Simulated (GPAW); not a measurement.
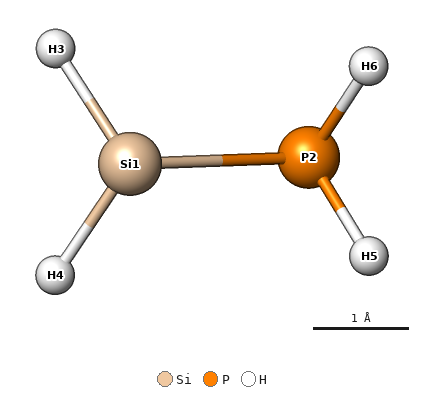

Fig. 1: The structure (ball-and-stick view, seen on its broad side; atoms are numbered from 1 in the order of the input). Bond lengths as drawn: H–P 1.38 Å, H–Si 1.47 Å and P–Si 2.22 Å.

SiPH₄: calculation of the molecule and its ions (part 1 of 3)

The run: calculation of the molecule and its ions of SiPH₄, multiplicity 2. Method and program: C09-vdW/dzp, UKS, scalar-relativistic datasets (GPAW 26.7.0).

The geometry comes from this level: GFN2-xTB.

### Input file (calc.py)
```python
from ase.io import read
from gpaw import GPAW

atoms = read('gs.xyz')
atoms.set_cell([14.0, 14.0, 14.0])
atoms.center()

energies = {}
for name, charge, unpaired in [('neutral', 0, 1), ('oxidised', 1, 0), ('reduced', -1, 0)]:
    atoms.set_initial_magnetic_moments([unpaired / len(atoms)] * len(atoms))
    calc = GPAW(mode='lcao',
                basis='dzp',
                h=0.2,
                xc={'name': 'C09-vdW', 'backend': 'libvdwxc'},
                charge=charge,
                occupations={'name': 'marzari-vanderbilt', 'width': 0.5, 'fixmagmom': unpaired > 0},
                nbands='150%',
                maxiter=60,
                poissonsolver={'name': 'fast'},
                symmetry='off',
                txt='-')
    atoms.calc = calc
    energies[name] = atoms.get_potential_energy()
    print(f'{name:10} {energies[name]:12.5f} eV')

ip = energies['oxidised'] - energies['neutral']
print(f'Vertical IP: {ip:.3f} eV')
ea = energies['neutral'] - energies['reduced']
print(f'Vertical EA = {ea:.3f} eV')
```

### File gs.xyz
```
6

Si     0.127020    -0.986120    -0.104660
P     -0.338670     1.170000     0.142220
H     -0.300620    -1.724700     1.087920
H     -0.579260    -1.514310    -1.276300
H      0.434680     1.617150    -0.915300
H      0.656850     1.437980     1.066130
```

Machine: 1 thread of AMD EPYC (Zen 3), 189 GiB of memory available, shared host.

Launch command:
```bash
python calc.py
```

### Output
```
__  _  _
 | _ |_)|_||  |
 |__||  | ||/\| - 26.7.0

units:  Angstrom and eV
cores:  1
OpenMP: False

Versions:
  Python: 3.12.14
  ASE:    3.29.0
  Numpy:  2.5.5
  Scipy:  1.18.1
  Libxc:  7.0.0

Input parameters:
  mode=LCAO(),
  basis={'default': 'dzp'},
  charge=0.0,
  h=0.2,
  maxiter=60,
  nbands='150%',
  occupations=Occupations(name='marzari-vanderbilt', width=0.5, fixmagmom=True),
  poissonsolver=PoissonSolver(name='fast'),
  symmetry=Symmetry(point_group=False, time_reversal=False),
  xc=XC(name='C09-vdW', backend='libvdwxc')
          .---------------------------------.
         /|                                 |
        / |                                 |
       /  |                                 |
      /   |                                 |
     /    |                                 |
    /     |                                 |
   /      |                                 |
  /       |                                 |
 *        |                                 |
 |        |                                 |
 |        |              H                  |
 |        |           P                     |
 |        |          H   H                  |
 |        |           Si                    |
 |        |         H                       |
 |        |                                 |
 |        .---------------------------------.
 |       /                                 /
 |      /                                 /
 |     /                                 /
 |    /                                 /
 |   /                                 /
 |  /                                 /
 | /                                 /
 |/                                 /
 *---------------------------------*

Atoms  # Å, Bohr magnetons
|   | symbol |        x |        y |        z |    initial magnetic moments |
|---|--------|----------|----------|----------|-----------------------------|
| 0 |     Si | 7.088225 | 6.067655 | 6.989530 | ( 0.0000,  0.0000,  0.1667) |
| 1 |      P | 6.622535 | 8.223775 | 7.236410 | ( 0.0000,  0.0000,  0.1667) |
| 2 |      H | 6.660585 | 5.329075 | 8.182110 | ( 0.0000,  0.0000,  0.1667) |
| 3 |      H | 6.381945 | 5.539465 | 5.817890 | ( 0.0000,  0.0000,  0.1667) |
| 4 |      H | 7.395885 | 8.670925 | 6.178890 | ( 0.0000,  0.0000,  0.1667) |
| 5 |      H | 7.618055 | 8.491755 | 8.160320 | ( 0.0000,  0.0000,  0.1667) |

Unit cell  # Å
| periodic |         x |         y |         z |   lengths |    angles |
|----------|-----------|-----------|-----------|-----------|-----------|
|       no | 14.000000 |  0.000000 |  0.000000 | 14.000000 | 90.000000 |
|       no |  0.000000 | 14.000000 |  0.000000 | 14.000000 | 90.000000 |
|       no |  0.000000 |  0.000000 | 14.000000 | 14.000000 | 90.000000 |

Number of symmetries: 1
Symmetry operations  # r_c * U_cc + t_c -> r_c
|   | kind |            matrix            |
|---|------|------------------------------|
| 0 |  E   |  1, 0, 0,  0, 1, 0,  0, 0, 1 |

BZ-sampling:
  Number of BZ points: 1
  Number of IBZ points: 1

  Monkhorst-Pack size: [1, 1, 1]
  Monkhorst-Pack shift: [0, 0, 0]

K-points  # in reciprocal-cell coordinates
|   |                                coordinates |     weight |
|---|--------------------------------------------|------------|
| 0 | (  0.00000000,   0.00000000,   0.00000000) | 1.00000000 |

basis functions: 46
Spin-components: 2 (collinear spins)
Bands:           11
Projectors:      22
Spin-degeneracy: 1
Datatype:        <class 'float'>

  Storage: CPU
  Wave functions: 8_096 bytes (8_096 per core)

Parallelization:
  kpt:    1
  domain: 1
  band:   1

Density:
  Valence electrons: 13.0
  Components: 2
  Grid points: [68 68 68]
  Charge: 0.0  # |e|

Potential:
  Grid points: [68 68 68]

species:
  Si:
    name:    Silicon
    Z:       14.0
    valence: 4
    core:    10
    charge:  0.0  # [|e|]
    file:    Si.PBE.gz
    compensation charges:
      type: gauss
      rc: 0.33  # [Å]
      lmax: 2
    cutoffs:
      filter: 1.86  # [Å]
      core: 2.06  # [Å]
    projectors
    | kind |    occ | energy [eV] | rcut [Å] |
    |------|--------|-------------|----------|
    |   3s |  2.000 |     -10.812 |    1.058 |
    |   3p |  2.000 |      -4.081 |    1.058 |
    |    s |        |      16.399 |    1.058 |
    |    p |        |      23.130 |    1.058 |
    |    d |        |       0.000 |    1.058 |

    LCAO basis set for Si:
      Name: dzp
      File: Si.dzp.basis.gz
      Number of radial functions: 5
      Number of spherical harmonics: 13
        l=0, rc=6.8594 Bohr: 3s-sz confined orbital
        l=1, rc=9.0625 Bohr: 3p-sz confined orbital
        l=0, rc=3.8906 Bohr: 3s-dz split-valence wave
        l=1, rc=5.2344 Bohr: 3p-dz split-valence wave
        l=2, rc=9.0625 Bohr: d-type Gaussian polarization
      Number of RI-basis functions 0

  P:
    name:    Phosphorus
    Z:       15.0
    valence: 5
    core:    10
    charge:  0.0  # [|e|]
    file:    P.PBE.gz
    compensation charges:
      type: gauss
      rc: 0.30  # [Å]
      lmax: 2
    cutoffs:
      filter: 1.69  # [Å]
      core: 1.81  # [Å]
    projectors
    | kind |    occ | energy [eV] | rcut [Å] |
    |------|--------|-------------|----------|
    |   3s |  2.000 |     -13.968 |    0.953 |
    |   3p |  3.000 |      -5.506 |    0.953 |
    |    s |        |      13.244 |    0.953 |
    |    p |        |      21.705 |    0.953 |
    |    d |        |       0.000 |    0.953 |

    LCAO basis set for P:
      Name: dzp
      File: P.dzp.basis.gz
      Number of radial functions: 5
      Number of spherical harmonics: 13
        l=0, rc=6.0938 Bohr: 3s-sz confined orbital
        l=1, rc=7.7031 Bohr: 3p-sz confined orbital
        l=0, rc=3.4375 Bohr: 3s-dz split-valence wave
        l=1, rc=4.4688 Bohr: 3p-dz split-valence wave
        l=2, rc=7.7031 Bohr: d-type Gaussian polarization
      Number of RI-basis functions 0

  H:
    name:    Hydrogen
    Z:       1.0
    valence: 1
    core:    0
    charge:  0.0  # [|e|]
    file:    H.PBE.gz
    compensation charges:
      type: gauss
      rc: 0.15  # [Å]
      lmax: 2
    cutoffs:
      filter: 0.85  # [Å]
      core: 0.53  # [Å]
    projectors
    | kind |    occ | energy [eV] | rcut [Å] |
    |------|--------|-------------|----------|
    |   1s |  1.000 |      -6.494 |    0.476 |
    |    s |        |      20.717 |    0.476 |
    |    p |        |       0.000 |    0.476 |

    LCAO basis set for H:
      Name: dzp
      File: H.dzp.basis.gz
      Number of radial functions: 3
      Number of spherical harmonics: 5
        l=0, rc=6.4219 Bohr: 1s-sz confined orbital
        l=0, rc=3.6094 Bohr: 1s-dz split-valence wave
        l=1, rc=6.4219 Bohr: p-type Gaussian polarization
      Number of RI-basis functions 0

Reference energy: -17239.218558  # eV

eigensolver:
  <gpaw.new.lcao.eigensolver.LCAOEigensolver object at 0x7fd93a180ef0>
density mixing:
  MSR1-Mixer
  Pratt-step length: 0.05
  Maximum mixing coefficient: 0.75
  Old densities: 10
  SVD Regularization: 0.005
  Good broyden scale: 1.0
  Trust region scale: 1.0
  Backstep threshold: 4.0
  History deletion threshold: 6.0
  Fourier metric: weight=20.0, sigma=0.015

occupation numbers:
  Fixed magnetic moment: 1.000
  Marzari-Vanderbilt:
    width: 0.5000  # eV

FastPoissonSolver using
    Stencil: 6*3+1=19 point O(h^6) finite-difference Laplacian
    FFT axes: []
    FST axes: [np.int64(0), np.int64(1), np.int64(2)]

xc functional:
  name: vdW-C09 with libvdwxc
  Mode: serial
  Semilocal: GGA_X_C09X+LDA_C_PW with 2 nearest neighbor stencil
  Corresponding non-local functional: vdW-DF
  Local blocksize: 136 x 136 x 136
  PAW datasets: PBE
interpolation: tri-quintic # 5. degree polynomial

          .---------------------------------.
         /|                                 |
        / |                                 |
       /  |                                 |
      /   |                                 |
     /    |                                 |
    /     |                                 |
   /      |                                 |
  /       |                                 |
 *        |                                 |
 |        |                                 |
 |        |              H                  |
 |        |           P                     |
 |        |          H   H                  |
 |        |           Si                    |
 |        |         H                       |
 |        |                                 |
 |        .---------------------------------.
 |       /                                 /
 |      /                                 /
 |     /                                 /
 |    /                                 /
 |   /                                 /
 |  /                                 /
 | /                                 /
 |/                                 /
 *---------------------------------*

Atoms  # Å, Bohr magnetons
|   | symbol |        x |        y |        z |    initial magnetic moments |
|---|--------|----------|----------|----------|-----------------------------|
| 0 |     Si | 7.088225 | 6.067655 | 6.989530 | ( 0.0000,  0.0000,  0.1667) |
| 1 |      P | 6.622535 | 8.223775 | 7.236410 | ( 0.0000,  0.0000,  0.1667) |
| 2 |      H | 6.660585 | 5.329075 | 8.182110 | ( 0.0000,  0.0000,  0.1667) |
| 3 |      H | 6.381945 | 5.539465 | 5.817890 | ( 0.0000,  0.0000,  0.1667) |
| 4 |      H | 7.395885 | 8.670925 | 6.178890 | ( 0.0000,  0.0000,  0.1667) |
| 5 |      H | 7.618055 | 8.491755 | 8.160320 | ( 0.0000,  0.0000,  0.1667) |

Unit cell  # Å
| periodic |         x |         y |         z |   lengths |    angles |
|----------|-----------|-----------|-----------|-----------|-----------|
|       no | 14.000000 |  0.000000 |  0.000000 | 14.000000 | 90.000000 |
|       no |  0.000000 | 14.000000 |  0.000000 | 14.000000 | 90.000000 |
|       no |  0.000000 |  0.000000 | 14.000000 | 14.000000 | 90.000000 |

Number of symmetries: 1
Symmetry operations  # r_c * U_cc + t_c -> r_c
|   | kind |            matrix            |
|---|------|------------------------------|
| 0 |  E   |  1, 0, 0,  0, 1, 0,  0, 0, 1 |

BZ-sampling:
  Number of BZ points: 1
  Number of IBZ points: 1

  Monkhorst-Pack size: [1, 1, 1]
  Monkhorst-Pack shift: [0, 0, 0]

K-points  # in reciprocal-cell coordinates
|   |                                coordinates |     weight |
|---|--------------------------------------------|------------|
| 0 | (  0.00000000,   0.00000000,   0.00000000) | 1.00000000 |

basis functions: 46
Spin-components: 2 (collinear spins)
Bands:           11
Projectors:      22
Spin-degeneracy: 1
Datatype:        <class 'float'>

  Storage: CPU
  Wave functions: 8_096 bytes (8_096 per core)

Parallelization:
  kpt:    1
  domain: 1
  band:   1

Density:
  Valence electrons: 13.0
  Components: 2
  Grid points: [68 68 68]
  Charge: 0.0  # |e|

Potential:
  Grid points: [68 68 68]

species:
  Si:
    name:    Silicon
    Z:       14.0
    valence: 4
    core:    10
    charge:  0.0  # [|e|]
    file:    Si.PBE.gz
    compensation charges:
      type: gauss
      rc: 0.33  # [Å]
      lmax: 2
    cutoffs:
      filter: 1.86  # [Å]
      core: 2.06  # [Å]
    projectors
    | kind |    occ | energy [eV] | rcut [Å] |
    |------|--------|-------------|----------|
    |   3s |  2.000 |     -10.812 |    1.058 |
    |   3p |  2.000 |      -4.081 |    1.058 |
    |    s |        |      16.399 |    1.058 |
    |    p |        |      23.130 |    1.058 |
    |    d |        |       0.000 |    1.058 |

    LCAO basis set for Si:
      Name: dzp
      File: Si.dzp.basis.gz
      Number of radial functions: 5
      Number of spherical harmonics: 13
        l=0, rc=6.8594 Bohr: 3s-sz confined orbital
        l=1, rc=9.0625 Bohr: 3p-sz confined orbital
        l=0, rc=3.8906 Bohr: 3s-dz split-valence wave
        l=1, rc=5.2344 Bohr: 3p-dz split-valence wave
        l=2, rc=9.0625 Bohr: d-type Gaussian polarization
      Number of RI-basis functions 0

  P:
    name:    Phosphorus
    Z:       15.0
    valence: 5
    core:    10
    charge:  0.0  # [|e|]
    file:    P.PBE.gz
    compensation charges:
      type: gauss
      rc: 0.30  # [Å]
      lmax: 2
    cutoffs:
      filter: 1.69  # [Å]
      core: 1.81  # [Å]
    projectors
    | kind |    occ | energy [eV] | rcut [Å] |
    |------|--------|-------------|----------|
    |   3s |  2.000 |     -13.968 |    0.953 |
    |   3p |  3.000 |      -5.506 |    0.953 |
    |    s |        |      13.244 |    0.953 |
    |    p |        |      21.705 |    0.953 |
    |    d |        |       0.000 |    0.953 |

    LCAO basis set for P:
      Name: dzp
      File: P.dzp.basis.gz
      Number of radial functions: 5
      Number of spherical harmonics: 13
        l=0, rc=6.0938 Bohr: 3s-sz confined orbital
        l=1, rc=7.7031 Bohr: 3p-sz confined orbital
        l=0, rc=3.4375 Bohr: 3s-dz split-valence wave
        l=1, rc=4.4688 Bohr: 3p-dz split-valence wave
        l=2, rc=7.7031 Bohr: d-type Gaussian polarization
      Number of RI-basis functions 0

  H:
    name:    Hydrogen
    Z:       1.0
    valence: 1
    core:    0
    charge:  0.0  # [|e|]
    file:    H.PBE.gz
    compensation charges:
      type: gauss
      rc: 0.15  # [Å]
      lmax: 2
    cutoffs:
      filter: 0.85  # [Å]
      core: 0.53  # [Å]
    projectors
    | kind |    occ | energy [eV] | rcut [Å] |
    |------|--------|-------------|----------|
    |   1s |  1.000 |      -6.494 |    0.476 |
    |    s |        |      20.717 |    0.476 |
    |    p |        |       0.000 |    0.476 |

    LCAO basis set for H:
      Name: dzp
      File: H.dzp.basis.gz
      Number of radial functions: 3
      Number of spherical harmonics: 5
        l=0, rc=6.4219 Bohr: 1s-sz confined orbital
        l=0, rc=3.6094 Bohr: 1s-dz split-valence wave
        l=1, rc=6.4219 Bohr: p-type Gaussian polarization
      Number of RI-basis functions 0

Reference energy: -17239.218558  # eV

eigensolver:
  <gpaw.new.lcao.eigensolver.LCAOEigensolver object at 0x7fd93a0475f0>
density mixing:
  MSR1-Mixer
  Pratt-step length: 0.05
  Maximum mixing coefficient: 0.75
  Old densities: 10
  SVD Regularization: 0.005
  Good broyden scale: 1.0
  Trust region scale: 1.0
  Backstep threshold: 4.0
  History deletion threshold: 6.0
  Fourier metric: weight=20.0, sigma=0.015

occupation numbers:
  Fixed magnetic moment: 1.000
  Marzari-Vanderbilt:
    width: 0.5000  # eV

FastPoissonSolver using
    Stencil: 6*3+1=19 point O(h^6) finite-difference Laplacian
    FFT axes: []
    FST axes: [np.int64(0), np.int64(1), np.int64(2)]

xc functional:
  name: vdW-C09 with libvdwxc
  Mode: serial
  Semilocal: GGA_X_C09X+LDA_C_PW with 2 nearest neighbor stencil
  Corresponding non-local functional: vdW-DF
  Local blocksize: 136 x 136 x 136
  PAW datasets: PBE
interpolation: tri-quintic # 5. degree polynomial

Initialization done in: 53.849 s

convergence criteria:
- Maximum [total energy] change in last 3 cyles: 0.0005 eV / valence electron
- Maximum integral of absolute [dens]ity change: 0.0001 electrons / valence electron
- Maximum integral of absolute [eigenst]ate change: 4e-08 eV^2 / valence electron
maximum number of iterations: 60
```

The GPAW run behind this (6 atoms in its input) took 8.6 min (wall time) on one thread of AMD EPYC (Zen 3). The machine was shared, so the time is rough.
